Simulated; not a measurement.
```xyz
38

F    -2.5387    4.8583   -0.0669
C    -1.5147    4.0106   -0.0657
C    -0.1684    4.2833   -0.0665
F     0.4454    5.4624   -0.0689
C     0.5178    3.0113   -0.0715
C     1.9042    2.8747   -0.0635
C     2.5692    1.6504   -0.0728
N     1.9796    0.4017   -0.0887
C     3.0084   -0.5196   -0.0728
C     2.8720   -1.9060   -0.0635
C     1.6477   -2.5709   -0.0706
N     0.3990   -1.9814   -0.0858
C    -0.5223   -3.0102   -0.0687
C    -1.9087   -2.8736   -0.0598
C    -2.5736   -1.6494   -0.0692
N    -1.9841   -0.4005   -0.0854
C    -3.0129    0.5206   -0.0694
C    -2.8765    1.9071   -0.0608
C    -1.6523    2.5720   -0.0700
N    -0.4034    1.9824   -0.0877
C    -4.2850   -0.1655   -0.0647
F    -5.4642    0.4478   -0.0675
C    -4.0120   -1.5118   -0.0643
F    -4.8598   -2.5358   -0.0665
C     0.1639   -4.2821   -0.0640
F    -0.4499   -5.4613   -0.0659
C     1.5103   -4.0095   -0.0656
F     2.5343   -4.8572   -0.0691
C     4.2804    0.1666   -0.0698
F     5.4593   -0.4476   -0.0728
C     4.0078    1.5129   -0.0696
F     4.8555    2.5369   -0.0724
H     2.5114    3.7901   -0.0500
H     3.7873   -2.5133   -0.0500
H    -2.5160   -3.7890   -0.0452
H    -3.7920    2.5142   -0.0464
Cr   -0.0020    0.0009    0.1546
Cl   -0.0008    0.0029    2.3465
```

Geometry: PBE-D4/def2-SVP; ⟨S²⟩ = 3.81, above the pure value of 3.75; not at a stationary point (largest force 0.8 eV/Å).

These are results of UKS PBE0-D4/def2-SVP, not measurements.

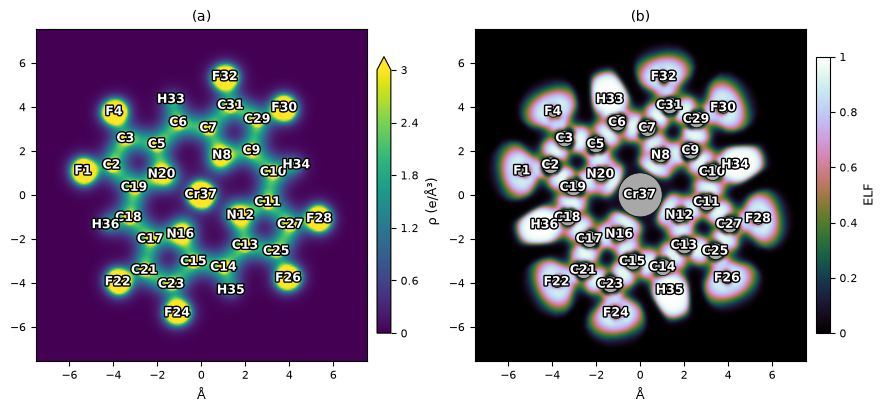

C$_{20}$H$_{4}$ClCrF$_{8}$N$_{4}$ (quartet). (a) total electron density; (b) electron localisation function on the plane of atoms C5, C6 and C7. Grey discs cover the atomic cores in the ELF map.

Question: Describe what can be read from this map.

Answer: Atoms in the plane: F, C, N, H and Cr. C–F (1.33 Å): ρ at the midpoint is about 2.4 e/Å³; the ELF peaks at about 0.85 between the atoms (a polar covalent bond). C–C (1.37 Å): ρ at the midpoint is about 2.1 e/Å³; the ELF peaks at about 0.95 between the atoms: localised, covalent bonding. C–N (1.38 Å): the density is about 2.2 e/Å³ at the midpoint; the ELF peaks at about 0.90 between the atoms; a covalent bond. Cr–N (2.04 Å): ρ at the midpoint is about 0.57 e/Å³; the ELF peaks at about 0.95 in the valence shell of N, 0.7 Å from its nucleus, and is about 0.20 at the midpoint. C–H (1.10 Å): the density is about 2 e/Å³ at the midpoint; the ELF climbs to about 1 towards the hydrogen, as it does in any bond to H (an ordinary covalent bond to hydrogen). The ELF also peaks beside F24, F22, F26, F28, F1, F4, F30 and F32, away from the bonds: non-bonding electrons, paired or unpaired.

Run time: the PBE0-D4/def2-SVP single point behind this (38 atoms in its input) needed 12 s on one NVIDIA H100 GPU, with 2 threads of AMD EPYC 7R13. The command was `dft run in.yaml --threads 2 --pin off --events-out ev --progress --plain --max-ram 20480MiB --backend cuda --devices 0, --max-vram 18GiB`. The host and GPU were shared, so the time is rough. The program was a development build.
